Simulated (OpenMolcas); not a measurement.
**[NO2]− (nitrite): RI-MP2/ANO-RCC-VTZP (DKH2, Cholesky decomposition)**

What is the energy change on altering one bond length of [NO2]− (nitrite) at RI-MP2/ANO-RCC-VTZP (DKH2, Cholesky decomposition)? 

The calculation is run with OpenMolcas 26.06.

## (1) The structure to begin with

[NO2]− has 3 atoms, charge -1, and is taken as a singlet. SMILES: `O=N[O-]`. Geometry: relaxed at PBE0-D4/def2-TZVPD.

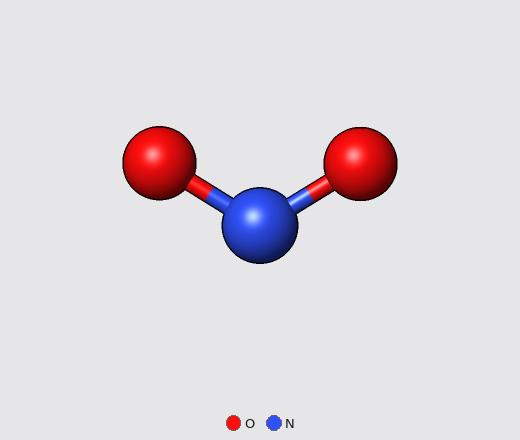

Viewed from a chosen angle; oxygen red, nitrogen blue.

## (2) A single-point energy at RI-MP2/ANO-RCC-VTZP (DKH2, Cholesky decomposition)

File struct.xyz:

```xyz
3

O      0.322840     0.992650     0.287620
N      0.325750    -0.245400     0.151990
O     -0.648590    -0.747260    -0.439610
```

File job.inp:

```
&GATEWAY
 Coord=struct.xyz
 Basis=ANO-RCC-VTZP
 Group=NoSym

&SEWARD
 Medium

&SCF
 Charge=-1
 PrOrbitals=0

&MBPT2
 Frozen=3
```

The run is started by

```console
$ export MOLCAS_MEM=1860
$ pymolcas job.inp > job.log
```

The log of the run:

```text
--- Start Module: gateway ---

                                              &GATEWAY

                       available to each process: 1.9 GB of memory, 1 thread

++    Symmetry information:
      ---------------------

                    Character Table for C1

                             E
                    a        1  x, y, xy, Rz, z, xz, Ry, yz, Rx, I
--

++    Basis set information:
      ----------------------

      Basis set label: O.ANO-RCC...4S3P2D1F.

      Electronic valence basis set:
      ------------------
      Associated Effective Charge   8.000000 au
      Associated Actual Charge      8.000000 au
      Nuclear Model: Point charge

      Shell  nPrim  nBasis  Cartesian Spherical Contaminant
         s      14       4        X
         p       9       3        X
         d       4       2                 X
         f       3       1                 X

      Basis set label: N.ANO-RCC...4S3P2D1F.

      Electronic valence basis set:
      ------------------
      Associated Effective Charge   7.000000 au
      Associated Actual Charge      7.000000 au
      Nuclear Model: Point charge

      Shell  nPrim  nBasis  Cartesian Spherical Contaminant
         s      14       4        X
         p       9       3        X
         d       4       2                 X
         f       3       1                 X

      Basis set label: O.ANO-RCC...4S3P2D1F.

      Electronic valence basis set:
      ------------------
      Associated Effective Charge   8.000000 au
      Associated Actual Charge      8.000000 au
      Nuclear Model: Point charge

      Shell  nPrim  nBasis  Cartesian Spherical Contaminant
         s      14       4        X
         p       9       3        X
         d       4       2                 X
         f       3       1                 X
--

++    Molecular structure info:
      -------------------------

                    ************************************************
                    **** Cartesian Coordinates / bohr, angstrom ****
                    ************************************************

     Center  Label                x              y              z                     x              y              z
        1      O1               0.610079       1.875837       0.543523              0.322840       0.992650       0.287620
        2      N2               0.615578      -0.463739       0.287219              0.325750      -0.245400       0.151990
        3      O3              -1.225657      -1.412117      -0.830743             -0.648590      -0.747260      -0.439610

                    ***************************************
                    *    InterNuclear Distances / bohr    *
                    ***************************************

               1 O1            2 N2            3 O3
    1 O1       0.000000
    2 N2       2.353579        0.000000
    3 O3       4.008637        2.353595        0.000000

                    *******************************************
                    *    InterNuclear Distances / angstrom    *
                    *******************************************

               1 O1            2 N2            3 O3
    1 O1       0.000000
    2 N2       1.245460        0.000000
    3 O3       2.121279        1.245469        0.000000

                    **************************************
                    *    Valence Bond Angles / degree    *
                    **************************************
                          Atom centers                 Phi
                      1 O1       2 N2       3 O3       116.77
--

            Nuclear Potential Energy             63.55246369 au

--- Stop Module: gateway /rc=_RC_ALL_IS_WELL_ ---

--- Start Module: seward ---

                                              &SEWARD

                       available to each process: 1.9 GB of memory, 1 thread

               SEWARD will generate:
                  Multipole Moment integrals up to order  2
                  Kinetic Energy integrals
                  Nuclear Attraction integrals (point charge)
                  One-Electron Hamiltonian integrals
                  Velocity integrals
                  Relativistic Douglas-Kroll-Hess integrals:
                    - Parametrization         : EXP
                    - DKH order of Hamiltonian: 2
                    - DKH order of Properties : 0
                         - multipole moment operators
                         - electric potential operators
                         - contact operators
                  Orbital angular momentum around ( -0.0267   0.0201  -0.0124 )
                  Velocity quadrupole around ( -0.0267   0.0201  -0.0124 )
                  Atomic mean-field integrals
                  Cholesky decomposed two-electron repulsion integrals
                   - CD Threshold:   1.00E-06

                   Integrals are discarded if absolute value <: 1.00E-40
                   Integral cutoff threshold is set to       <: 1.00E-40

            Nuclear Potential Energy             63.55246369 au

      Basis set specifications :
      Symmetry species         a
      Basis functions           90

--- Stop Module: seward /rc=_RC_ALL_IS_WELL_ ---
--- Module seward spent 6 seconds ---

--- Start Module: scf ---

                                                &SCF

                       available to each process: 1.9 GB of memory, 1 thread

++    Input section:
      --------------

      Header of the integral files:

      Cartesian coordinates in angstrom:
      -----------------------------------------------------
      No.  Label        X            Y            Z
      -----------------------------------------------------
       1   O1         0.32284000   0.99265000   0.28762000
       2   N2         0.32575000  -0.24540000   0.15199000
       3   O3        -0.64859000  -0.74726000  -0.43961000
      -----------------------------------------------------
      Nuclear repulsion energy =   63.55246369
--

++    Orbital specifications:
      -----------------------

      Symmetry species               1
                                     a
      Frozen orbitals                0
      Aufbau                        12
      Start temperature = 0.500
      End temperature   = 0.010
      Temperature Factor= 0.460
      Deleted orbitals               0
      Total number of orbitals      90
      Number of basis functions     90
--

      Molecular charge                          -1.000

++    Optimization specifications:
      ----------------------------

      SCF Algorithm: LK-Cholesky
      LK screening threshold:                     4.50E-02
      Local-Exchange (LK) algorithm.
       - the density matrix is decomposed
      The actual AO density is used
      Number of density matrices in core                 5
      Maximum number of NDDO SCF iterations            400
      Maximum number of HF SCF iterations              400
      Threshold for SCF energy change             1.00E-09
      Threshold for density matrix                1.00E-04
      Threshold for Fock matrix                   1.50E-04
      Threshold for linear dependence             1.00E-09
      Threshold at which DIIS is turned on        1.50E-01
      Maximum depth in the DIIS procedure                5
      Maximum depth in the BFGS Hessian update          30
      Threshold at which QNR/C2DIIS is turned on  7.50E-02
      Threshold for Norm(delta) (QNR/C2DIIS)      1.00E-03
      All orbitals punched on: SCFORB
--

      Input vectors read from INPORB
      Orbital file label: *Guess orbitals

++ Convergence information
                                   SCF        iterations: Energy and convergence statistics

Iter     Tot. SCF        One-elec.       Two-elec.     Energy      Max Dij or  Max Fij      DNorm      TNorm      AccCon     Time
         Energy          Energy          Energy        Change      Delta Norm                                                in Sec.
   1  -200.620964340  -416.646769942   152.473341916   0.00E+00    2.84E-01*   1.72E+00*    8.58E+00   1.12E+02   None         0.
   2  -200.698558341  -394.578989338   130.327967312  -7.76E-02*   1.32E-01*   1.53E-01*    5.16E+01   1.03E+02   EDIIS        0.
   3  -203.764742254  -416.314315747   148.997109806  -3.07E+00*   1.37E-01*   1.99E-01*    7.89E+00   1.11E+02   EDIIS        0.
   4  -204.223617878  -412.248267450   144.472185887  -4.59E-01*   8.90E-02*   7.13E-02*    8.31E+00   1.09E+02   EDIIS        0.
   5  -204.302044660  -414.499079990   146.644571645  -7.84E-02*   9.15E-02*   5.25E-02*    7.76E+00   1.10E+02   EDIIS        0.
   6  -204.307659742  -413.622245186   145.762121758  -5.62E-03*   2.60E-02*   3.68E-02*    7.77E+00   1.10E+02   EDIIS        0.

       Fermi aufbau procedure completed!
      nOcc=   12

   7  -204.310507535  -413.873024275   146.010053054  -2.85E-03*   6.95E-03*   1.26E-02*    7.72E+00   1.10E+02   c2DIIS       0.
   8  -204.311341015  -413.893534032   146.029729331  -8.33E-04*   3.36E-03*   1.04E-03*    7.71E+00   1.10E+02   QNRc2DIIS    0.
   9  -204.311367198  -413.848487495   145.984656611  -2.62E-05*   2.27E-03*   1.19E-03*    7.70E+00   1.10E+02   QNRc2DIIS    0.
  10  -204.311377647  -413.858328165   145.994486832  -1.04E-05*   8.97E-04    1.89E-04*    7.70E+00   1.10E+02   QNRc2DIIS    0.
  11  -204.311378573  -413.869158257   146.005315999  -9.26E-07*   1.96E-04    9.28E-05     7.69E+00   1.10E+02   QNRc2DIIS    0.
  12  -204.311378703  -413.866215537   146.002373149  -1.30E-07*   1.34E-04    3.25E-05     7.69E+00   1.10E+02   QNRc2DIIS    0.
  13  -204.311378724  -413.865876699   146.002034289  -2.18E-08*   1.28E-05    2.88E-06     7.69E+00   1.10E+02   QNRc2DIIS    0.
  14  -204.311378725  -413.865882174   146.002039763  -2.92E-10    3.99E-06    8.68E-07     7.69E+00   1.10E+02   QNRc2DIIS    0.

       Convergence after  14 Iterations
--

 *****************************************************************************************************************************
 *                                             SCF/KS-DFT Program, Final results                                             *
 *                                                       Final Results                                                       *
 *****************************************************************************************************************************

::    Total SCF energy                               -204.3113787247
      One-electron energy                            -413.8658821738
      Two-electron energy                             146.0020397633
      Nuclear repulsion energy                         63.5524636857
      Kinetic energy (interpolated)                   205.1124731110
      Virial theorem                                    0.9960943653
      Total spin, S(S+1)                                0.0000000000
      Total spin, S                                     0.0000000000
      Max non-diagonal density matrix element           0.0000034903
      Max non-diagonal Fock matrix element              0.0000004592

      No orbitals printed

++    Molecular charges:
      ------------------

      Mulliken charges per centre
      ---------------------------

                O1      N2      O3
      Total    8.6391  6.7218  8.6391

      N-E     -0.6391  0.2782 -0.6391

      Total electronic charge=   24.000000

      Total            charge=   -1.000000
--

++    Static properties:
      ------------------

      LoProp Charges per center

                   O1       N2       O3
      Nuclear      8.0000   7.0000   8.0000
      Electronic  -8.6441  -6.7117  -8.6441

      Total       -0.6441   0.2883  -0.6441
--

++    Natural Bond Order analysis
      ---------------------------
      Based on LoProp computed density
      -------------------------------------------------------------------------------------
      Atom A       Atom B       Bond Order
        O1           N2             0.786
      -------------------------------------------------------------------------------------
      NBO located      1.573 electrons involved in    1 bonds.
      NBO located      1.001 non-bonded electrons on atom O1
      NBO located      0.944 non-bonded electrons on atom O1
      NBO located      0.997 non-bonded electrons on atom N2
      NBO located      1.001 non-bonded electrons on atom O3
      NBO located      0.922 non-bonded electrons on atom O3
      The remaining    5.811 electrons are to be considered as diffuse
--

++    Molecular properties:
      ---------------------

      Charge (e):
                      =   -1.0000
      Dipole Moment (debye):
      Origin of the operator (angstrom)=   -0.0141    0.0106   -0.0066
                   X=  5.3802E-01               Y= -4.0523E-01               Z=  2.5104E-01           Total=  7.1881E-01
      Center of Charge (angstrom)
                     X=   -0.12611963               Y=    0.09499043               Z=   -0.05884727
      Quadrupole Moment (debye*angstrom):
      Origin of the operator (angstrom)=   -0.0141    0.0106   -0.0066
                  XX= -2.0822E+01              XY= -2.0422E+00              XZ= -1.9407E+00              YY= -2.4030E+01
                  YZ= -1.8244E+00              ZZ= -1.8975E+01
      In traceless form (debye*angstrom)
                  XX=  6.8057E-01              XY= -3.0634E+00              XZ= -2.9111E+00              YY= -4.1313E+00
                  YZ= -2.7367E+00              ZZ=  3.4507E+00
--

--- Stop Module: scf /rc=_RC_ALL_IS_WELL_ ---
--- Module scf spent 3 seconds ---

--- Start Module: mbpt2 ---

                                               &MBPT2

                       available to each process: 1.9 GB of memory, 1 thread

WARNING!
Default frozen orbitals as non valence orbitals is overwritten by user input.
Default values:   3

      Cartesian coordinates in angstrom:
      -----------------------------------------------------
      No.  Label        X            Y            Z
      -----------------------------------------------------
       1   O1         0.32284000   0.99265000   0.28762000
       2   N2         0.32575000  -0.24540000   0.15199000
       3   O3        -0.64859000  -0.74726000  -0.43961000
      -----------------------------------------------------
      Nuclear repulsion energy =   63.55246369

      Contents of RUNFILE file:
      -------------------------

      Symmetry species                           1
                                                 a
      Number of basis functions                 90
      Frozen occupied orbitals                   3
      Active occupied orbitals                   9
      Active external orbitals                  78
      Deleted external orbitals                  0

      Reference numbers of frozen occupied orbitals according to the original input sequence
      symmetry species 1                        1  2  3

      Energies of the active occupied orbitals

      symmetry species 1                    -1.282170     -1.080823     -0.612647     -0.435305     -0.427435
                                            -0.388582     -0.210199     -0.186314     -0.152433

      Energies of the active external orbitals

      symmetry species 1                     0.376750      0.403710      0.411913      0.473839      0.514007
                                             0.587311      0.607925      0.659713      0.823356      0.838267
                                             0.936075      0.950246      1.043308      1.198288      1.222641
                                             1.342528      1.384068      1.484224      1.605297      1.640365
                                             1.672807      1.727177      1.944561      1.944969      1.958615
                                             2.036616      2.046133      2.165198      2.226795      2.380957
                                             2.514722      2.657970      2.684118      2.750521      2.973743
                                             3.242630      3.253191      3.268279      3.436337      3.453309
                                             3.586944      3.812610      3.936779      4.167534      4.256964
                                             4.298508      4.401253      4.430844      4.484946      4.569759
                                             4.632029      4.663789      4.742775      4.795696      4.974622
                                             5.097432      5.098994      5.126216      5.247849      5.255831
                                             5.553833      5.577043      5.586031      5.637608      5.814465
                                             5.872562      5.922684      6.001060      6.181448      6.463223
                                             7.003969      7.176239      7.575042      7.661580      7.711531
                                             8.243523      9.495042     11.079379

      ********************************************************************************************************
      *                                               Results                                                *
      ********************************************************************************************************

       SCF energy                           =     -204.3113787247 a.u.
       Second-order correlation energy      =       -0.6900196560 a.u.
       ( Opposite-Spin contribution         =       -0.5034518299 )

       Total energy                         =     -205.0013983807 a.u.

       Reference weight ( Cref**2 )         =        0.83852

::    Total MBPT2 energy                             -205.0013983807

       Zeroth-order energy (E0)             =      -58.3093389614 a.u.

       Shanks-type energy S1(E)             =     -205.0046749653 a.u.

--- Stop Module: mbpt2 /rc=_RC_ALL_IS_WELL_ ---

.##################.
.# Happy landing! #.
.##################.

    Timing: Wall=10.05 User=9.38 System=0.66
```

Wall time 11 s (1 thread of Arm Neoverse V1, shared host); peak memory 0.082 GiB.

[end of part 1 of 2]
